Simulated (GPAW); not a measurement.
# Work function of 2H-VSe2 monolayer at several levels

Aim: the work function of both faces of 2H-VSe2 monolayer, and its spread over functionals and bases.

Method: GPAW, PAW setups; layer in a repeated cell with vacuum, relaxation of atoms and in-plane cell, in the first sound run; inputs show where later runs differ, in GPAW 26.7.0.

### Step 1. Set-up

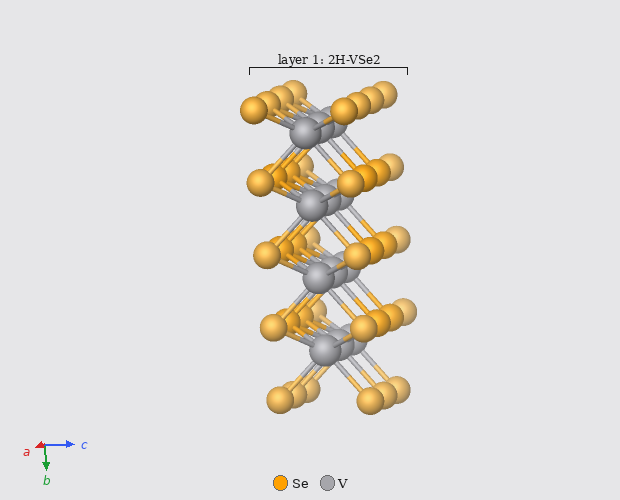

The cell as given, from the side, with the c axis across the page (selenium orange, vanadium grey). 2×3×1 cells are drawn. Some periodic images of atoms are drawn too.

The cell holds 3 atoms: 2 Se and 1 V. Its edges and angles: a = 3.330 Å, b = 3.330 Å, c = 19.492 Å, α = 90.0°, β = 90.0°, γ = 120.0°. Vacuum lies along c.

### Step 2. Relaxation

The atoms are relaxed first, since the surface dipole, and with it the work function, follows the positions of the outer layers.

Contents of run.py:

```python
import json
import numpy as np
from ase import Atoms
from ase.filters import FrechetCellFilter
from ase.optimize import BFGS
from gpaw import GPAW, PW

slab = Atoms(
    ['Se', 'V', 'Se'],
    positions=[
        [-0.00000, 1.92258, 8.00000],
        [0.00000, 0.00000, 9.74588],
        [-0.00000, 1.92258, 11.49177]],
    cell=[[3.33, 0.0, 0.0], [-1.665, 2.88386, 0.0], [0.0, 0.0, 19.4918]],
    pbc=[True, True, True],
    magmoms=[0.0, 1.0, 0.0])

slab.calc = GPAW(mode=PW(600), xc='PBE', kpts={'size': (12, 12, 1), 'gamma': True},
                 occupations={'name': 'fermi-dirac', 'width': 0.05}, nbands='160%',
                 convergence={'density': 1e-05}, maxiter=200,
                 symmetry={'tolerance': 1e-3}, txt='slab.txt')
result = {}
# The in-plane cell is free; stress needs a cell that repeats along all three vectors
path = []
opt = BFGS(FrechetCellFilter(slab, mask=[1, 1, 0, 0, 0, 1]), maxstep=0.2)
opt.attach(lambda: path.append((slab.get_potential_energy(), slab.positions.tolist(), slab.get_forces().tolist())))
result['relaxed'] = bool(opt.run(fmax=0.02, steps=45))
result['path'] = path
result['cell'] = slab.cell.tolist()
print('in-plane lattice', slab.cell.cellpar().round(4)[[0, 1, 5]])
energy = slab.get_potential_energy()
fermi = slab.calc.get_fermi_level()
v = slab.calc.get_electrostatic_potential().mean((0, 1)) - fermi
n = slab.calc.get_pseudo_density().mean((0, 1))
L = slab.cell[2, 2]
z = np.arange(len(v)) * L / len(v)
low, high = slab.positions[:, 2].min(), slab.positions[:, 2].max()
below, above = np.interp([low - 5.8, high + 5.8], z, v)
slopes = [np.interp(x, z, np.gradient(v, z)) for x in (low - 5.8, high + 5.8)]
eps = np.array([[slab.calc.get_eigenvalues(k, s) for k in range(len(slab.calc.get_ibz_k_points()))]
                for s in range(slab.calc.get_number_of_spins())]) - fermi
top, bottom = eps[eps < 0].max(), eps[eps > 0].min()
dipole = slab.get_dipole_moment()[2]
print(f'energy {energy:.4f} eV, Fermi level {fermi:.4f} eV, dipole {dipole:.5f} e A')
print(f'potential 5.8 A off the faces, from the Fermi level: lower {below:.4f} eV, upper {above:.4f} eV')
print(f'slope of the potential there: lower {slopes[0]:.5f}, upper {slopes[1]:.5f} eV/A')
print(f'nearest levels on the mesh: {top:.4f} and {bottom:.4f} eV')
print('magnetic moment', round(slab.get_magnetic_moment(), 3))
result.update(energy=energy, fermi=fermi, dipole=dipole, below=below, above=above, slopes=slopes, edges=[top, bottom],
              z=z.tolist(), v=v.tolist(), n=n.tolist(), positions=slab.positions.tolist(),
              forces=slab.get_forces(apply_constraint=False).tolist(), moments=slab.get_magnetic_moments().tolist())
json.dump(result, open('result.json', 'w'))
```

On the command line:

```
> OMP_NUM_THREADS=1 OPENBLAS_NUM_THREADS=1 python run.py
```

What it wrote:

```text
Step          Energy          fmax
BFGS:    0      -17.382553        1.612209
BFGS:    1      -17.454730        1.379292
BFGS:    2      -17.604653        0.419056
BFGS:    3      -17.616860        0.211635
BFGS:    4      -17.618685        0.203191
BFGS:    5      -17.625273        0.071714
BFGS:    6      -17.625868        0.025028
BFGS:    7      -17.625932        0.001728
in-plane lattice [  3.3436   3.3436 120.    ]
energy -17.6250 eV, Fermi level -1.5897 eV, dipole -0.00016 e A
potential 5.8 A off the faces, from the Fermi level: lower 5.4498 eV, upper 5.4512 eV
slope of the potential there: lower -0.00031, upper -0.00030 eV/A
nearest levels on the mesh: -0.1107 and 0.1418 eV
magnetic moment 0.992
```

Wall time 9.1 min (1 thread of Arm Neoverse V2, shared host); peak memory 0.47 GiB.

Numbers from this step:

* dipole along the normal: -1.62e-4 e·Å
* levels nearest the Fermi level on the mesh: -0.1107, 0.1418 eV from the Fermi level
* site moments: -0.05027, 0.9569, -0.05027 μB
* sum of the site moments: 0.8564 μB

The electrostatic potential energy of an electron (without an applied field's), less the Fermi level, planar mean by z:

```
z (Å)  electrostatic potential energy of an electron (without an applied field's), less the Fermi level, planar mean (eV)
    0                                                                                                                5.45
    1                                                                                                                5.45
    2                                                                                                                5.45
    3                                                                                                                5.45
    4                                                                                                                5.45
    5                                                                                                                5.44
    6                                                                                                                5.36
    7                                                                                                                3.69
    8                                                                                                               -17.5
    9                                                                                                               -4.14
   10                                                                                                               -10.6
   11                                                                                                               -11.7
   12                                                                                                               -1.89
   13                                                                                                                5.07
   14                                                                                                                5.43
   15                                                                                                                5.45
   16                                                                                                                5.45
   17                                                                                                                5.45
   18                                                                                                                5.45
   19                                                                                                                5.45
```

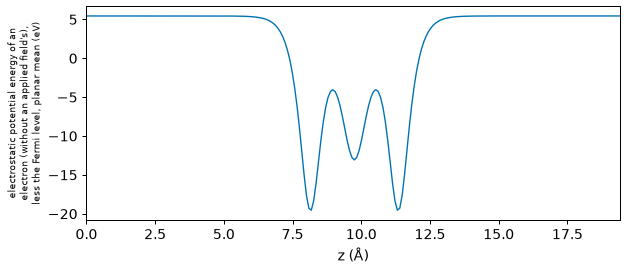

Electrostatic potential energy of an electron (without an applied field's), less the Fermi level, planar mean against z.

The pseudo valence density, planar mean oscillates, so the rows of the table below give means over windows of 1 Å about each position, cut where the curve ends. Its maxima inside the range that stand out by 2 % of the span (Å: e/Å³): 7.8: 0.362, 8.5: 0.439, 9.7: 1.55, 11.0: 0.439, 11.7: 0.362. Its minima: 8.2: 0.215, 8.9: 0.390, 10.6: 0.390, 11.3: 0.215.

The pseudo valence density, planar mean by z; means over each step:

```
z (Å)  pseudo valence density, planar mean (e/Å³)
    4                                      1.8e-5
    5                                      3.3e-4
    6                                     0.00644
    7                                       0.111
    8                                       0.313
    9                                       0.533
   10                                       0.984
   11                                       0.354
   12                                       0.251
   13                                      0.0278
   14                                     0.00140
   15                                      7.4e-5
```

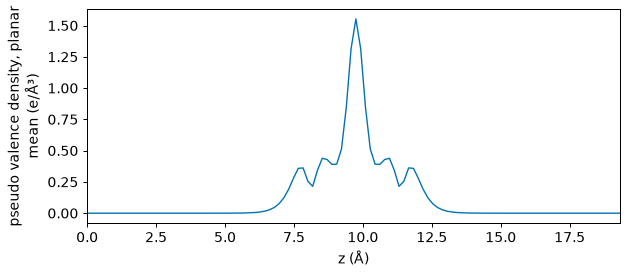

Pseudo valence density, planar mean, plotted against z.

Site moment by atom:

```
atom  site moment (μB)
 Se1            -0.050
  V2             0.957
 Se3            -0.050
```

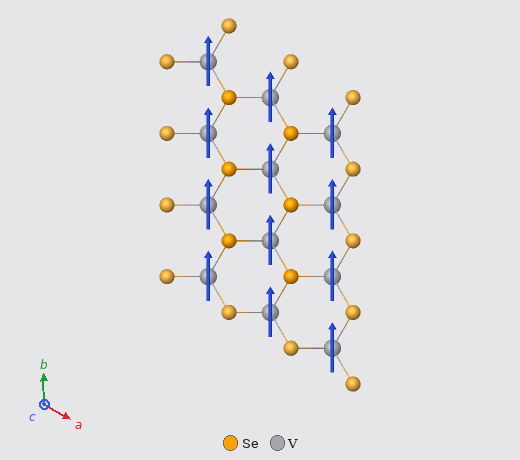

Site moment as arrows, the longest 0.957 μB. Up and down stand for the sign. Arrows give size and sign along the axis of quantisation, drawn up and down the page. 2×3×1 cells are drawn. Some periodic images of atoms are drawn too.

The relaxation lowered the energy of the cell by 0.243 eV (energies extrapolated to zero smearing; the optimiser's log prints free energies). The largest force left on a free atom is 0.0017 eV/Å.

### Step 3. The slab's potential

The work function is the vacuum plateau of the electrostatic potential less the Fermi level; a dipole layer lets the two faces have plateaus of their own.

This step: GPAW, PAW setups; slab in vacuum (GPAW 26.7.0).

The cell differs from the one that the last finished run ended in (c 19.492 → 19.203 Å).

run.py: that of step 2 with these lines changed.

```diff
@@ -3,4 +3,2 @@
 from ase import Atoms
-from ase.filters import FrechetCellFilter
-from ase.optimize import BFGS
 from gpaw import GPAW, PW
@@ -10,22 +8,15 @@
     positions=[
-        [-0.00000, 1.92258, 8.00000],
-        [0.00000, 0.00000, 9.74588],
-        [-0.00000, 1.92258, 11.49177]],
-    cell=[[3.33, 0.0, 0.0], [-1.665, 2.88386, 0.0], [0.0, 0.0, 19.4918]],
-    pbc=[True, True, True],
+        [-0.00000, 1.93042, 8.00000],
+        [-0.00000, 0.00000, 9.60145],
+        [-0.00000, 1.93042, 11.20290]],
+    cell=[[3.34357, 0.0, 0.0], [-1.67179, 2.89561, 0.0], [0.0, 0.0, 19.2029]],
+    pbc=[True, True, False],
     magmoms=[0.0, 1.0, 0.0])
 
-slab.calc = GPAW(mode=PW(600), xc='PBE', kpts={'size': (12, 12, 1), 'gamma': True},
+slab.calc = GPAW(mode=PW(400), xc='PBE', kpts={'size': (12, 12, 1), 'gamma': True},
                  occupations={'name': 'fermi-dirac', 'width': 0.05}, nbands='160%',
                  convergence={'density': 1e-05}, maxiter=200,
+                 poissonsolver={'dipolelayer': 'xy'},
                  symmetry={'tolerance': 1e-3}, txt='slab.txt')
 result = {}
-# The in-plane cell is free; stress needs a cell that repeats along all three vectors
-path = []
-opt = BFGS(FrechetCellFilter(slab, mask=[1, 1, 0, 0, 0, 1]), maxstep=0.2)
-opt.attach(lambda: path.append((slab.get_potential_energy(), slab.positions.tolist(), slab.get_forces().tolist())))
-result['relaxed'] = bool(opt.run(fmax=0.02, steps=45))
-result['path'] = path
-result['cell'] = slab.cell.tolist()
-print('in-plane lattice', slab.cell.cellpar().round(4)[[0, 1, 5]])
 energy = slab.get_potential_energy()
```

What it wrote:

```text
energy -17.5892 eV, Fermi level -1.5321 eV, dipole 0.00015 e A
potential 5.8 A off the faces, from the Fermi level: lower 5.4514 eV, upper 5.4514 eV
slope of the potential there: lower -0.00002, upper 0.00002 eV/A
nearest levels on the mesh: -0.1095 and 0.1411 eV
magnetic moment 0.991
```

It took 45 s on 1 thread; peak memory 0.26 GiB.

This step gave:

```yaml
dipole_along_the_normal: 1.46e-4 e·Å
levels_nearest_the_fermi_level_on_the_mesh: -0.1095, 0.1411 eV from the Fermi level
upper_work_function: 5.451 eV
lower_work_function: 5.451 eV
site_moments: -0.05016, 0.9556, -0.05016 μB
sum_of_the_site_moments: 0.8553 μB
```

The electrostatic potential energy of an electron (without an applied field's), less the Fermi level, planar mean by z:

```
z (Å)  electrostatic potential energy of an electron (without an applied field's), less the Fermi level, planar mean (eV)
    0                                                                                                                5.45
    1                                                                                                                5.45
    2                                                                                                                5.45
    3                                                                                                                5.45
    4                                                                                                                5.45
    5                                                                                                                5.44
    6                                                                                                                5.31
    7                                                                                                                2.74
    8                                                                                                               -19.6
    9                                                                                                               -5.13
   10                                                                                                               -8.10
   11                                                                                                               -16.2
   12                                                                                                               0.541
   13                                                                                                                5.20
   14                                                                                                                5.44
   15                                                                                                                5.45
   16                                                                                                                5.45
   17                                                                                                                5.45
   18                                                                                                                5.45
   19                                                                                                                5.45
```

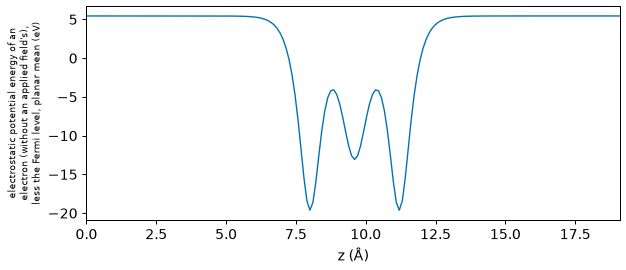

Electrostatic potential energy of an electron (without an applied field's), less the Fermi level, planar mean against z.

The pseudo valence density, planar mean oscillates, so the rows of the table below give means over windows of 1 Å about each position, cut where the curve ends. Its maxima inside the range that stand out by 2 % of the span (Å: e/Å³): 7.7: 0.364, 8.5: 0.433, 9.6: 1.55, 10.7: 0.433, 11.5: 0.364. Its minima: 7.9: 0.234, 8.7: 0.388, 10.5: 0.388, 11.3: 0.234.

The pseudo valence density, planar mean by z; means over each step:

```
z (Å)  pseudo valence density, planar mean (e/Å³)
    4                                      2.7e-5
    5                                      5.1e-4
    6                                      0.0103
    7                                       0.153
    8                                       0.328
    9                                       0.658
   10                                       0.855
   11                                       0.342
   12                                       0.215
   13                                      0.0189
   14                                      9.3e-4
   15                                      4.8e-5
```

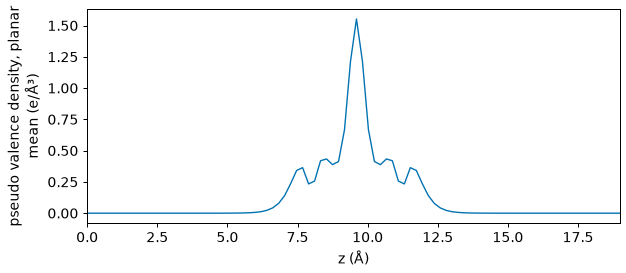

Pseudo valence density, planar mean against z.

The potential is flat to 2.0e-5 eV/Å where it is read, so the vacuum is wide enough.

(Part 1 of 3 ends here.)

[Logs are printed without paths, hosts, clocks, repeated set-up lines and the standing remarks that a program may print on its own settings, such as how far it seeks lower states.]

[Hosts, paths, dates, database ids (printed as entryN), source tags and the programs' standing remarks are cut or masked in the printed files.]
